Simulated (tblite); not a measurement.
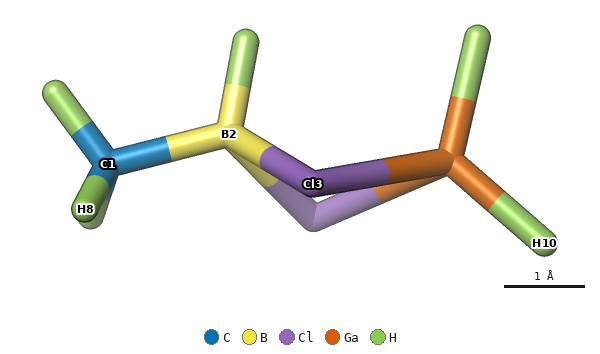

**Figure 1.** The input geometry (stick view, seen on its broad side; atoms are numbered from 1 in the order of the input). Sticks mark near contacts. Bond lengths as drawn: B–C 1.57 Å, B–Cl 1.86 to 1.88 Å, B–H 1.20 Å, Cl–Ga 2.19 to 2.20 Å, C–H 1.10 to 1.12 Å and Ga–H 1.58 to 1.59 Å.

## CH6BCl2Ga: geometry relaxation

CH6BCl2Ga, SMILES C[BH-]1[Cl+][GaH2-][Cl+]1, computed with GFN2-xTB geometry optimisation, gas phase (tblite 0.8.0).

The input
```
{"job": {"kind": "relax", "xc": "GFN2-xTB", "basis": "xTB"}, "charge": 0, "multiplicity": 1}
C     -1.967000    -0.048300    -0.047400
B     -0.437700     0.286600    -0.080800
Cl     0.612800    -0.611900     1.197300
Ga     2.313500    -0.159100    -0.130900
Cl     0.561400    -0.625900    -1.350800
H     -2.228200    -0.530000    -1.027700
H     -2.590900     0.872300     0.014500
H     -2.266700    -0.739400     0.754100
H     -0.184000     1.452400    -0.151700
H      3.466200    -1.255300    -0.158000
H      2.726200     1.361400    -0.004700
```

The first line tells a small driver script what to run in tblite; the rest is the geometry in Å.

Command:
```bash
OMP_NUM_THREADS=1 python <driver script> task.json out
```

Log
```
step      E/eV     max force
  0    -457.84459    2.909
  1    -458.08959    1.940
  2    -458.28223    0.722
  3    -458.32684    0.477
  4    -458.35183    0.447
  5    -458.37111    0.448
  6    -458.39058    0.366
  7    -458.40089    0.209
  8    -458.40592    0.205
  9    -458.40948    0.171
 10    -458.41293    0.160
 11    -458.41602    0.172
 12    -458.41928    0.210
 13    -458.42387    0.236
 14    -458.43023    0.236
 15    -458.43686    0.223
 16    -458.44195    0.182
 17    -458.44572    0.153
 18    -458.44947    0.191
 19    -458.45504    0.237
 20    -458.46231    0.262
 21    -458.46951    0.245
 22    -458.47540    0.217
 23    -458.48173    0.239
 24    -458.49141    0.328
 25    -458.50496    0.378
 26    -458.51536    0.285
 27    -458.52112    0.288
 28    -458.52849    0.250
 29    -458.53404    0.310
 30    -458.54244    0.427
 31    -458.55419    0.431
 32    -458.57470    0.338
 33    -458.58287    0.330
 34    -458.59148    0.212
 35    -458.59505    0.136
 36    -458.59706    0.120
 37    -458.59909    0.112
 38    -458.60075    0.109
 39    -458.60265    0.101
 40    -458.60444    0.105
 41    -458.60631    0.109
 42    -458.60842    0.135
 43    -458.61107    0.145
 44    -458.61425    0.149
 45    -458.61792    0.147
 46    -458.62175    0.213
 47    -458.62465    0.268
 48    -458.62855    0.240
 49    -458.63254    0.159
 50    -458.63619    0.166
 51    -458.63914    0.174
 52    -458.64336    0.194
 53    -458.64797    0.172
 54    -458.65050    0.239
 55    -458.65431    0.147
 56    -458.65602    0.126
 57    -458.65830    0.110
 58    -458.65945    0.120
 59    -458.66156    0.113
 60    -458.66585    0.169
 61    -458.66852    0.189
 62    -458.67052    0.164
 63    -458.67204    0.189
 64    -458.67352    0.073
 65    -458.67448    0.055
 66    -458.67511    0.068
 67    -458.67577    0.070
 68    -458.67657    0.079
 69    -458.67767    0.080
 70    -458.67904    0.084
 71    -458.68040    0.096
 72    -458.68148    0.087
 73    -458.68229    0.081
 74    -458.68294    0.071
 75    -458.68356    0.069
 76    -458.68438    0.048
 77    -458.68483    0.043
 78    -458.68523    0.052
 79    -458.68551    0.051
 80    -458.68576    0.042
 81    -458.68601    0.045
 82    -458.68626    0.041
 83    -458.68645    0.036
 84    -458.68657    0.040
 85    -458.68668    0.042
 86    -458.68683    0.041
 87    -458.68701    0.034
 88    -458.68716    0.035
 89    -458.68726    0.038
 90    -458.68736    0.036
 91    -458.68756    0.045
 92    -458.68791    0.067
 93    -458.68835    0.066
 94    -458.68863    0.040
 95    -458.68875    0.028
 96    -458.68880    0.030
 97    -458.68889    0.026
 98    -458.68904    0.028
 99    -458.68917    0.021
100    -458.68923    0.011
101    -458.68925    0.010
102    -458.68925    0.007
```

Trajectory as extended XYZ (Å, eV, eV/Å), 9 of the 103 frames kept, from step=0 to step=102
```
11
Properties=species:S:1:pos:R:3:forces:R:3 step=0 energy=-457.84459
C    -1.9670   -0.0483   -0.0474   -1.1980  -0.3560  -0.8100
B    -0.4377    0.2866   -0.0808    0.8550   0.3180   0.1850
Cl    0.6128   -0.6119    1.1973   -0.3350   0.3690   2.6480
Ga    2.3135   -0.1591   -0.1309    0.9470  -0.0150   0.1830
Cl    0.5614   -0.6259   -1.3508   -0.3540   0.0710  -2.8870
H    -2.2282   -0.5300   -1.0277   -0.0990   0.3030   0.9180
H    -2.5909    0.8723    0.0145    0.4020  -0.7750   0.0990
H    -2.2667   -0.7394    0.7541    0.0050   0.3200  -0.3750
H    -0.1840    1.4524   -0.1517    0.1810  -0.1990   0.1730
H     3.4662   -1.2553   -0.1580   -0.3030   0.2000  -0.0240
H     2.7262    1.3614   -0.0047   -0.0990  -0.2350  -0.1100
11
Properties=species:S:1:pos:R:3:forces:R:3 step=13 energy=-458.42387
C    -1.9530   -0.0972   -0.0832   -0.0670   0.0140  -0.0320
B    -0.4006    0.2992   -0.0917    0.0900   0.0190   0.0160
Cl    0.5873   -0.4525    1.3816    0.0440   0.0140  -0.0580
Ga    2.3089   -0.1930   -0.0896   -0.2340  -0.0310   0.0140
Cl    0.5858   -0.4785   -1.5421    0.0160   0.0270   0.0140
H    -2.2847   -0.5701   -1.0078    0.1000   0.0380   0.0590
H    -2.5455    0.8089    0.0326   -0.0820  -0.0910   0.0220
H    -2.2350   -0.7688    0.7260    0.0810   0.0260  -0.0360
H    -0.1333    1.4521   -0.1000   -0.1080   0.0280  -0.0120
H     3.3759   -1.2916   -0.1522    0.0640  -0.1950   0.0250
H     2.6996    1.2943   -0.0597    0.0970   0.1520  -0.0120
11
Properties=species:S:1:pos:R:3:forces:R:3 step=26 energy=-458.51536
C    -1.9045   -0.1809   -0.0756    0.0460   0.0430  -0.0390
B    -0.4534    0.5300   -0.0728   -0.1110  -0.0270  -0.0510
Cl    0.6087   -0.1154    1.3715   -0.0110   0.0500  -0.0020
Ga    2.2874   -0.2292   -0.1290    0.0330  -0.2570   0.0840
Cl    0.5847   -0.1166   -1.5877   -0.0170  -0.0090   0.1080
H    -2.1119   -0.6413   -1.0430   -0.0320   0.0410   0.1140
H    -2.7236    0.5103    0.1218    0.1490   0.0430  -0.0250
H    -1.9860   -0.9680    0.6748    0.0610   0.0290  -0.1020
H    -0.3395    1.7081   -0.0906   -0.2530  -0.1300   0.0060
H     3.0087   -1.6074    0.0015   -0.0440   0.1160  -0.0820
H     3.0348    1.1131   -0.1568    0.1790   0.1000  -0.0100
11
Properties=species:S:1:pos:R:3:forces:R:3 step=38 energy=-458.60075
C    -1.8477   -0.2666   -0.0848    0.1010   0.0230   0.0340
B    -0.5317    0.6644   -0.0877   -0.0790  -0.0300   0.0020
Cl    0.6461    0.2632    1.3740   -0.0520   0.0150  -0.0170
Ga    2.2925   -0.2604   -0.0861    0.0340   0.0500  -0.0220
Cl    0.6229    0.1901   -1.5430   -0.0210   0.0030   0.0220
H    -2.0571   -0.6698   -1.0746    0.0080   0.0230   0.0410
H    -2.7269    0.3028    0.2108    0.0390  -0.0470   0.0330
H    -1.7696   -1.1144    0.5939    0.0080  -0.0020  -0.0480
H    -0.7121    1.8278   -0.0960    0.0670   0.0060  -0.0730
H     2.6831   -1.7607    0.0292   -0.0430   0.0060  -0.0250
H     3.4059    0.8261   -0.2219   -0.0620  -0.0460   0.0530
11
Properties=species:S:1:pos:R:3:forces:R:3 step=51 energy=-458.63914
C    -1.7263   -0.3225   -0.0710   -0.0960   0.0550   0.0130
B    -0.5590    0.7714   -0.1285    0.1730   0.0170   0.0000
Cl    0.6256    0.5467    1.3767   -0.0060   0.0200  -0.1570
Ga    2.1891   -0.2728   -0.0580    0.0130   0.0060   0.0630
Cl    0.6437    0.3453   -1.5560   -0.0400   0.0140  -0.0520
H    -2.0246   -0.6277   -1.0743   -0.0320   0.0180   0.0800
H    -2.6148    0.0843    0.4127    0.0530  -0.1130   0.0060
H    -1.4384   -1.2260    0.4710   -0.0230   0.0720  -0.0940
H    -0.8399    1.9112   -0.2301   -0.0380  -0.0650   0.0630
H     2.2863   -1.8198   -0.0107    0.0170  -0.0220   0.0520
H     3.4638    0.6124   -0.1180   -0.0200  -0.0030   0.0260
11
Properties=species:S:1:pos:R:3:forces:R:3 step=64 energy=-458.67352
C    -1.5934   -0.3589   -0.0742    0.0490   0.0240  -0.0480
B    -0.5694    0.8657   -0.1991   -0.0040   0.0320  -0.0550
Cl    0.6106    0.8138    1.2934   -0.0410   0.0010   0.0240
Ga    2.0583   -0.3121   -0.0294    0.0260   0.0280   0.0110
Cl    0.6735    0.5076   -1.6184   -0.0230  -0.0440   0.0530
H    -2.1353   -0.5403   -0.9999   -0.0180   0.0460  -0.0110
H    -2.3353   -0.1720    0.6983   -0.0130  -0.0360   0.0270
H    -1.0736   -1.2856    0.1814   -0.0140  -0.0390   0.0040
H    -0.9988    1.9533   -0.3387    0.0310  -0.0280   0.0240
H     1.9296   -1.8598    0.0595   -0.0030   0.0400   0.0220
H     3.4394    0.3910    0.0411    0.0120  -0.0230  -0.0510
11
Properties=species:S:1:pos:R:3:forces:R:3 step=76 energy=-458.68438
C    -1.6097   -0.3561   -0.0904   -0.0270  -0.0190   0.0120
B    -0.5696    0.8534   -0.2028    0.0350  -0.0230   0.0230
Cl    0.5927    0.7843    1.3160    0.0110   0.0220   0.0050
Ga    2.0782   -0.2886   -0.0005    0.0300  -0.0260  -0.0170
Cl    0.6743    0.4732   -1.5975   -0.0050  -0.0010  -0.0120
H    -2.1972   -0.4773   -0.9986   -0.0020   0.0330   0.0040
H    -2.3138   -0.2006    0.7258    0.0170  -0.0250  -0.0210
H    -1.0983   -1.3055    0.0924   -0.0230   0.0010  -0.0010
H    -0.9735    1.9491   -0.3278   -0.0220   0.0280  -0.0150
H     1.9541   -1.8300    0.1486    0.0120   0.0020   0.0120
H     3.4682    0.4009   -0.0512   -0.0270   0.0070   0.0100
11
Properties=species:S:1:pos:R:3:forces:R:3 step=89 energy=-458.68726
C    -1.6310   -0.3497   -0.0933   -0.0040   0.0000  -0.0070
B    -0.5622    0.8359   -0.1941   -0.0020   0.0000  -0.0070
Cl    0.6009    0.7636    1.3187   -0.0030  -0.0080  -0.0050
Ga    2.0985   -0.2910   -0.0017    0.0110   0.0000   0.0040
Cl    0.6682    0.4222   -1.5952    0.0080   0.0100   0.0020
H    -2.2351   -0.4125   -0.9959   -0.0360   0.0100   0.0050
H    -2.3136   -0.2035    0.7408   -0.0190  -0.0080   0.0020
H    -1.1533   -1.3229    0.0409    0.0200   0.0000   0.0200
H    -0.9525    1.9374   -0.3274    0.0080  -0.0010  -0.0130
H     2.0294   -1.8289    0.1956    0.0040  -0.0090  -0.0080
H     3.4562    0.4521   -0.0743    0.0120   0.0060   0.0060
11
Properties=species:S:1:pos:R:3:forces:R:3 step=102 energy=-458.68925
C    -1.6829   -0.3321   -0.0937   -0.0030   0.0010  -0.0010
B    -0.5591    0.8016   -0.1989    0.0030  -0.0030  -0.0020
Cl    0.5929    0.6865    1.3203    0.0060  -0.0040   0.0020
Ga    2.1480   -0.2848    0.0000   -0.0010   0.0060   0.0020
Cl    0.6688    0.3375   -1.5880   -0.0030   0.0040  -0.0030
H    -2.3023   -0.3625   -0.9880    0.0010   0.0000   0.0050
H    -2.3501   -0.1556    0.7477    0.0000   0.0040  -0.0020
H    -1.2506   -1.3257    0.0373   -0.0010  -0.0060  -0.0020
H    -0.8988    1.9188   -0.3413    0.0000  -0.0030  -0.0020
H     2.1825   -1.8260    0.1852   -0.0040   0.0000   0.0010
H     3.4570    0.5449   -0.0665    0.0010   0.0000   0.0010
```

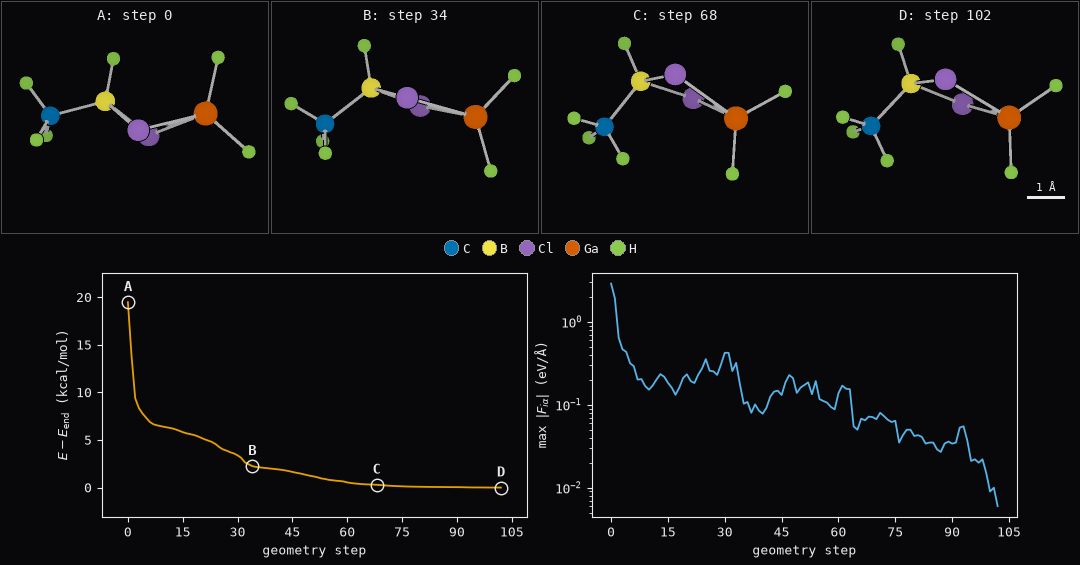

**Figure 2.** Frames of the relaxation (ball-and-stick view, seen at a tilt) above the curves, on which the letters mark them (steps are counted from 0).

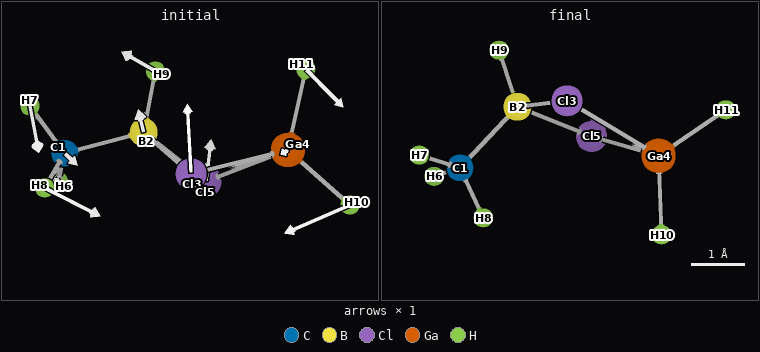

**Figure 3.** Before (left) and after (right) the relaxation, at one scale (ball-and-stick view, seen at a tilt). The white arrows give the displacements, at true length. Over 102 geometry steps the energy falls by 19.5 kcal/mol. Largest force component: 2.9 eV/Å at the start, 0.006 eV/Å at the end. H10 moves most after the best rigid fit: 1.46 Å. By element the largest moves are H 1.46 Å, Cl 1.39 Å, B 0.55 Å, C 0.41 Å, Ga 0.24 Å. Distances before and after: Ga4–Cl5 2.185 → 2.258 Å, B2–Cl5 1.856 → 1.911 Å, Cl3–Ga4 2.205 → 2.259 Å, Ga4–H10 1.591 → 1.553 Å. Among the angles that change: Cl3–B2–Cl5 86.0° → 100.1°, Cl3–Ga4–Cl5 71.0° → 80.9°, C1–B2–Cl5 115.8° → 109.1°. (Atoms are counted from 1 in the order of the input.)

Summary

```json
{"quantity": "outcome", "value": "converged"}
{"quantity": "total energy", "value": "−458.6893 eV"}
{"quantity": "hardware", "value": "1 CPU thread, shared host"}
{"quantity": "wall time", "value": "0.6 s"}
{"quantity": "peak memory", "value": "0.18 GiB"}
```

Hardware: one thread of Arm Neoverse V1. The machine was shared with other jobs.
